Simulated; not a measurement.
**What a change does: single-point calculation on C4H9Cl3Ge**

System: C4H9Cl3Ge, SMILES C[C](C)(C)[Ge]([Cl])([Cl])[Cl].
Method of run A: RKS B2PLYP (frozen core)/def2-TZVPP.

The geometry comes from this level: PBE0-D4/def2-TZVP. Text and figures count atoms from 1; the logs count them from 0 in places.

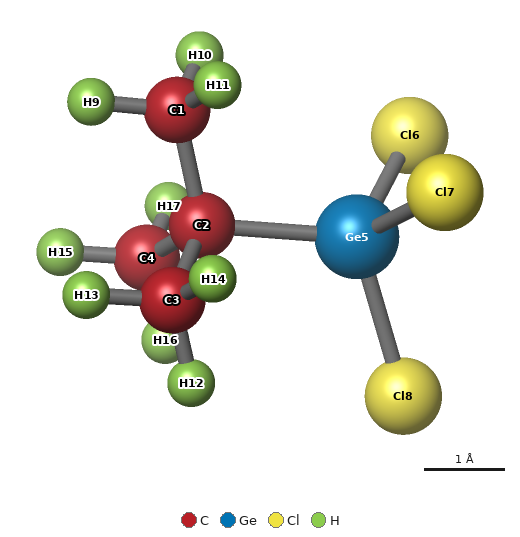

Figure 1. The input geometry (ball-and-stick view, seen at a tilt; atoms are numbered from 1 in the order of the input). Sticks mark near contacts.

### The input, run A
```yaml
crystal:
  periodic: [false, false, false]
  atoms:
    - {symbol: C, position_ang: [1.392219, 0.763735, 0.164075]}
    - {symbol: C, position_ang: [0.116830, -0.069491, 0.151978]}
    - {symbol: C, position_ang: [0.421764, -1.534097, -0.135991]}
    - {symbol: C, position_ang: [-0.650299, 0.083803, 1.459274]}
    - {symbol: Ge, position_ang: [-1.028532, 0.604199, -1.300721]}
    - {symbol: Cl, position_ang: [-1.543277, 2.665129, -1.015553]}
    - {symbol: Cl, position_ang: [-0.063038, 0.454298, -3.208355]}
    - {symbol: Cl, position_ang: [-2.865919, -0.490843, -1.436992]}
    - {symbol: H, position_ang: [2.045236, 0.405484, 0.967237]}
    - {symbol: H, position_ang: [1.186822, 1.820641, 0.348890]}
    - {symbol: H, position_ang: [1.943188, 0.679055, -0.775401]}
    - {symbol: H, position_ang: [-0.486150, -2.140766, -0.167463]}
    - {symbol: H, position_ang: [1.059762, -1.929615, 0.661736]}
    - {symbol: H, position_ang: [0.954021, -1.661305, -1.081458]}
    - {symbol: H, position_ang: [-0.029891, -0.285878, 2.282849]}
    - {symbol: H, position_ang: [-1.578306, -0.492559, 1.457227]}
    - {symbol: H, position_ang: [-0.893730, 1.127910, 1.668868]}
basis:
  gaussian: {orbitals: def2-TZVPP}
hamiltonian: {xc: {name: B2PLYP}}
```

Command:
```bash
dft run in.yaml --threads 4 --pin off --events-out ev --progress --plain --max-ram 66560MiB --backend cuda --devices 0, --max-vram 37GiB
```

Hardware: 4 CPU threads, shared host.

### Output (run A)
```
Functional definition: B2PLYP
  parameter a = 0.53
  parameter c = 0.27
  exchange = (1 - a)*b88_x + a*exact_x
  correlation = (1 - c)*lyp_c + c*(mp2_os + mp2_ss)
2517 factors; integrals over basis functions are off by at most 9.8e-4 eV
mean field evaluation 1: about -98341.4545 eV, gradient 6.1e1 eV
mean field evaluation 2: about -98341.6467 eV, gradient 6.1e1 eV
mean field evaluation 4: about -98349.9204 eV, gradient 7.5e0 eV
mean field evaluation 8: about -98350.0307 eV, gradient 4.6e-1 eV
mean field evaluation 16: about -98350.0312 eV, gradient 1.8e-4 eV
mean field -98350.03124096 eV, -3614.2969840596 hartree, gradient 1.7e-6 eV, S^2 0.000000; 0 other end points of the search recorded, 0 dependent functions left out
28 core orbitals not correlated: weight in the atoms' cores, before any rotation towards them, 1.000 or more for the frozen orbitals, at most 0.000 for the correlated occupied ones
reference -98350.03147280 eV, -3614.2969925799 hartree; 30, 30 occupied and 366, 366 virtual orbitals, 2517 factors
second order -50.38663668 eV of doubles, -0.00000000 eV of singles
Total energy: -98363.63586471 eV, -3614.7969447610 hartree
```

For run B the input was changed thus:
```diff
-  gaussian: {orbitals: def2-TZVPP}
-hamiltonian: {xc: {name: B2PLYP}}
+  gaussian: {orbitals: aug-cc-pVDZ}
+hamiltonian: {xc: {name: BHLYP}}
+output: {forces: true}
```

How does run B compare with run A?

The total energies belong to different models, so their difference says nothing on which is more stable or more accurate. The functional changes from B2PLYP to BHLYP. The basis functions go from 424 to 290.

### Output (run B)
```
Functional definition: BHLYP
  parameter a = 0.5
  exchange = (1 - a)*b88_x + a*exact_x
  correlation = lyp_c
2915 factors; integrals over basis functions are off by at most 7.9e-4 eV
mean field evaluation 1: about -98371.5617 eV, gradient 6.5e1 eV
mean field evaluation 2: about -98370.9614 eV, gradient 6.6e1 eV
mean field evaluation 4: about -98382.2296 eV, gradient 3.2e0 eV
mean field evaluation 8: about -98382.3010 eV, gradient 1.8e-1 eV
mean field evaluation 16: about -98382.3011 eV, gradient 4.9e-5 eV
mean field -98382.30114138 eV, -3615.4828810268 hartree, gradient 4.9e-5 eV, S^2 0.000000; 0 other end points of the search recorded, 0 dependent functions left out
the calculation of the forces begins
reference -98382.30142292 eV, -3615.4828913732 hartree; 58, 58 occupied and 232, 232 virtual orbitals, 2915 factors
Total energy: -98382.30142292 eV, -3615.4828913732 hartree
Atom 0 at     1.392219     0.763735     0.164075 Å, force     0.152410     0.067829     0.033525 eV/Å
Atom 1 at     0.116830    -0.069491     0.151978 Å, force    -0.080100     0.047555    -0.101695 eV/Å
Atom 2 at     0.421764    -1.534097    -0.135991 Å, force     0.055638    -0.160643     0.003517 eV/Å
Atom 3 at    -0.650299     0.083803     1.459274 Å, force    -0.050850     0.000249     0.162395 eV/Å
Atom 4 at    -1.028532     0.604199    -1.300721 Å, force     0.175583    -0.103285     0.222549 eV/Å
Atom 5 at    -1.543277     2.665129    -1.015553 Å, force    -0.088604     0.279927     0.008299 eV/Å
Atom 6 at    -0.063038     0.454298    -3.208355 Å, force     0.102598    -0.006829    -0.274907 eV/Å
Atom 7 at    -2.865919    -0.490843    -1.436992 Å, force    -0.260026    -0.128479    -0.045309 eV/Å
Atom 8 at     2.045236     0.405484     0.967237 Å, force    -0.031683     0.029742    -0.051425 eV/Å
Atom 9 at     1.186822     1.820641     0.348890 Å, force     0.023842    -0.068176    -0.007778 eV/Å
Atom 10 at     1.943188     0.679055    -0.775401 Å, force    -0.026579     0.008322     0.067414 eV/Å
Atom 11 at    -0.486150    -2.140766    -0.167463 Å, force     0.065980     0.030615     0.004730 eV/Å
Atom 12 at     1.059762    -1.929615     0.661736 Å, force    -0.038446     0.013588    -0.053629 eV/Å
Atom 13 at     0.954021    -1.661305    -1.081458 Å, force    -0.030489    -0.001335     0.065824 eV/Å
Atom 14 at    -0.029891    -0.285878     2.282849 Å, force    -0.046102     0.024814    -0.042373 eV/Å
Atom 15 at    -1.578306    -0.492559     1.457227 Å, force     0.061209     0.037300     0.011422 eV/Å
Atom 16 at    -0.893730     1.127910     1.668868 Å, force     0.015618    -0.071193    -0.002560 eV/Å
Dipole moment:     0.411064    -0.241852     0.521381 e Å
```

### The two runs side by side

| quantity | run A | run B |
| --- | --- | --- |
| outcome | converged | converged |
| total energy (hartree) | −3614.796945 | −3615.482891 |
| basis functions | 424 | 290 |
| dipole moment (D) | – | 3.39 |
| largest force (eV/Å) | – | 0.302 |
| wall time (shared host) | 12 s | 14 s |

Hardware for the timed runs behind this: one NVIDIA H100 GPU, with 4 threads of AMD EPYC 7R13. The machines and some GPUs were shared with other jobs. The program was a development build.
